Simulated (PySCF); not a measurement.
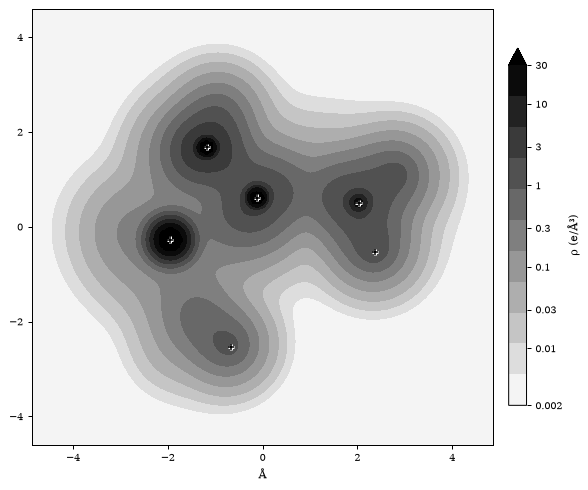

The total electron density on a plane through atoms (crosses mark nuclei in the plane).

Method: PBE0/pcSseg-1, SCF density, gas phase, non-relativistic in PySCF 2.14.0.

Candidates:
A. C5H16Si2 (SMILES CC(C)(C)C([SiH3])[SiH3])
B. C5H8N2OSi (SMILES C/C(C#N)=N/[SiH2]CC=O)
C. C4H12AlFN2

**Which candidate gave the map?**

Candidate C: C4H12AlFN2 on the plane of atoms N1, C2 and Al3, which holds N, C, Al and H. C–N (1.50 Å): ρ at the midpoint is about 1.7 e/Å³. C–Al (2.03 Å): the density is about 0.56 e/Å³ at the midpoint.

Time and hardware: 3 timed runs behind this (PBE0/pcSseg-1 NMR shielding) took 35 s to 2.2 min of wall time each, on one thread of Intel Xeon 6975P-C or Intel Xeon at 2.5 GHz. Shared hosts.
